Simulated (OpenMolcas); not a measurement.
# RI-MP2/def2-TZVPP (RICD fitting, core potential) run of SnH4S (SMILES [SH][SnH3])

What is the energy difference between two shapes of SnH4S at RI-MP2/def2-TZVPP (RICD fitting, core potential)? 

The calculation is run with OpenMolcas 26.06.

3 further runs of the same task are left out: 3 that didn't finish.

**1. The molecule**

SnH4S: 6 atoms, total charge 0, spin state singlet. As SMILES, `[SH][SnH3]`. Geometry: relaxed at PBE0-D4/def2-TZVP.

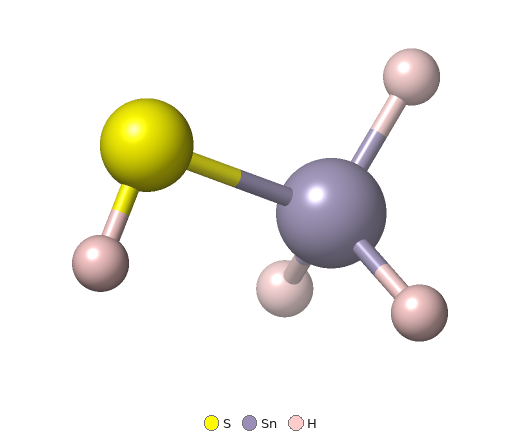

Viewed from a chosen angle; sulfur yellow, tin purple, hydrogen pink.

**2. Energy and forces at RI-MP2/def2-TZVPP (RICD fitting, core potential)**

mol.inp reads:

```
>>> EXPORT MOLCAS_PRINT=2
&GATEWAY
BasisSet
S.def2-TZVPP....
S1 1.034300 -0.905300 1.261700 angstrom
End of Basis
BasisSet
Sn.def2-TZVPP....
Sn2 -0.312000 0.456200 -0.194400 angstrom
End of Basis
BasisSet
H.def2-TZVPP....
H3 1.136600 -1.912100 0.378500 angstrom
H4 -1.750600 -0.375100 -0.579500 angstrom
H5 0.563300 0.806700 -1.615700 angstrom
H6 -0.629400 1.865600 0.703100 angstrom
End of Basis
RICD
aCD
&SEWARD
&SCF
PrOrbitals=1 1
&MBPT2
Frozen=9
Grdt
&ALASKA
```

On the command line:

```
$ export MOLCAS_MEM=1860
$ pymolcas mol.inp > mol.log
```

Output:

```text
--- Start Module: gateway ---
[...]
--- Stop Module: gateway /rc=_RC_ALL_IS_WELL_ ---
[...]
      Basis functions          148
[...]
       Convergence after  11 Iterations
[...]
::    Total SCF energy                               -613.2278449631
[...]
      Total spin, S                                     0.0000000000
[...]
      Total electronic charge=   42.000000
      Total            charge=   -0.000000
[...]
--- Start Module: mbpt2 ---
[...]
WARNING!
Default frozen orbitals as non valence orbitals is overwritten by user input.
Default values:   5
[...]
       Reference weight ( Cref**2 )         =        0.85396
::    Total MBPT2 energy                             -613.7457239684
[...]
      Dipole Moment (debye):
      Origin of the operator (angstrom)=   -0.0322    0.1677    0.1020
                   X= -7.2696E-01               Y=  2.5793E-01               Z= -1.3102E+00           Total=  1.5204E+00
      Quadrupole Moment (debye*angstrom):
[...]
--- Stop Module: mbpt2 /rc=_RC_ALL_IS_WELL_ ---
[...]
--- Start Module: alaska ---
[...]
 *              Molecular gradients               *
 **************************************************
  Irreducible representation: a
 ------------------------------------------------------------------------------------------
                              X                       Y                       Z
 ------------------------------------------------------------------------------------------
  S1                1.73395437621338E-03    8.87867266572862E-04    4.73706548486064E-03
  SN2               8.40726662936220E-04   -4.37017112737692E-04    1.37885697118989E-03
  H3                7.20795872335311E-04   -3.70602513647356E-03   -2.45090847317453E-03
  H4               -5.67804734021138E-03   -3.45246119259257E-03   -1.50822626234004E-03
  H5                3.59217821346691E-03    1.28638427474947E-03   -5.65926976171527E-03
  H6               -1.20960778485357E-03    5.42125190041132E-03    3.50248204093440E-03
 ------------------------------------------------------------------------------------------
--- Stop Module: alaska /rc=_RC_ALL_IS_WELL_ ---
[...]
```

Run time: 60 s. Hardware: 1 thread of Arm Neoverse V1, shared host; peak memory 0.41 GiB.

**3. The distorted shape**

mol.inp reads:

```
* H4SSn RI-MP2
>>> EXPORT MOLCAS_PRINT=2

&GATEWAY
  BasisSet
  S.def2-TZVPP....
  S1 1.081989 -0.845144 1.335204 angstrom
  End of Basis
  BasisSet
  Sn.def2-TZVPP....
  Sn2 -0.301931 0.453831 -0.201638 angstrom
  End of Basis
  BasisSet
  H.def2-TZVPP....
  H3 1.246126 -1.923110 0.397965 angstrom
  H4 -1.843502 -0.433299 -0.646790 angstrom
  H5 0.550062 0.790600 -1.641270 angstrom
  H6 -0.614044 1.951978 0.737058 angstrom
  End of Basis
  RICD
  aCD

&SEWARD

&SCF
  PrOrbitals=1 1

&MBPT2
  Frozen=9
  Grdt

&ALASKA
```

On the command line:

```
$ export MOLCAS_MEM=1860
$ pymolcas mol.inp > mol.log
```

Output:

```text
--- Start Module: gateway ---
[...]
--- Stop Module: gateway /rc=_RC_ALL_IS_WELL_ ---
[...]
      Basis functions          148
[...]
       Convergence after  11 Iterations
[...]
::    Total SCF energy                               -613.2158744785
[...]
      Total spin, S                                     0.0000000000
[...]
      Total electronic charge=   42.000000
      Total            charge=   -0.000000
[...]
--- Start Module: mbpt2 ---
[...]
WARNING!
Default frozen orbitals as non valence orbitals is overwritten by user input.
Default values:   5
[...]
       Reference weight ( Cref**2 )         =        0.85063
::    Total MBPT2 energy                             -613.7320074773
[...]
      Dipole Moment (debye):
      Origin of the operator (angstrom)=   -0.0146    0.1782    0.1113
                   X= -5.0912E-01               Y=  1.4248E-01               Z= -1.3552E+00           Total=  1.4547E+00
      Quadrupole Moment (debye*angstrom):
[...]
--- Stop Module: mbpt2 /rc=_RC_ALL_IS_WELL_ ---
[...]
--- Start Module: alaska ---
[...]
 *              Molecular gradients               *
 **************************************************
  Irreducible representation: a
 ------------------------------------------------------------------------------------------
                              X                       Y                       Z
 ------------------------------------------------------------------------------------------
  S1                3.04948894346424E-03    2.55945969911524E-02    3.62704811078078E-02
  SN2               2.03912341218668E-02   -2.42258834728304E-03   -8.14816085924441E-03
  H3                5.00591798135064E-03   -3.18422089423231E-02   -2.73133624513884E-02
  H4               -2.79446711699225E-02   -1.61456913875366E-02   -9.82006633200760E-03
  H5                2.81443630384137E-03    1.43045380733520E-03   -6.24578702794043E-03
  H6               -3.31640618054097E-03    2.33854378785225E-02    1.52568955627888E-02
 ------------------------------------------------------------------------------------------
--- Stop Module: alaska /rc=_RC_ALL_IS_WELL_ ---
[...]
```

It took 60 s on 1 thread of Arm Neoverse V1, shared host; peak memory 0.41 GiB.

**4. Summary of results**

At RI-MP2/def2-TZVPP (RICD fitting, core potential), 9 core orbitals frozen:

| quantity | value |
| --- | --- |
| first shape: total energy | -613.74572 Eh |
| first shape: dipole moment (mean-field density) | 1.68 D |
| first shape: HOMO energy (Hartree–Fock orbitals) | -10.08 eV |
| first shape: LUMO energy (Hartree–Fock orbitals) | 2.07 eV |
| first shape: HOMO–LUMO gap (Hartree–Fock orbitals) | 12.15 eV |
| first shape: correlation energy (9 core orbitals frozen) | -517.9 mEh |
| first shape: largest force on an atom | 0.351 eV/Å |
| distorted shape: total energy | -613.73201 Eh |
| distorted shape: dipole moment (mean-field density) | 1.62 D |
| distorted shape: HOMO energy (Hartree–Fock orbitals) | -10.12 eV |
| distorted shape: LUMO energy (Hartree–Fock orbitals) | 1.95 eV |
| distorted shape: HOMO–LUMO gap (Hartree–Fock orbitals) | 12.07 eV |
| distorted shape: correlation energy (9 core orbitals frozen) | -516.1 mEh |
| distorted shape: largest force on an atom | 2.288 eV/Å |
| energy change with the atoms displaced | 0.373 eV |

In words: With the atoms displaced the energy rises by 0.37 eV (36.0 kJ/mol). The first shape isn't relaxed at this level, so the change isn't measured from a minimum. The largest force (first shape) is 0.35 eV/Å: the shape isn't a stationary point for this species at this level. Mulliken charges (first shape) of the mean-field density run from -0.41 on S1 to +0.84 on Sn2. Mulliken charges (distorted shape) of the mean-field density run from -0.40 on S1 to +0.81 on Sn2; they depend strongly on the basis.
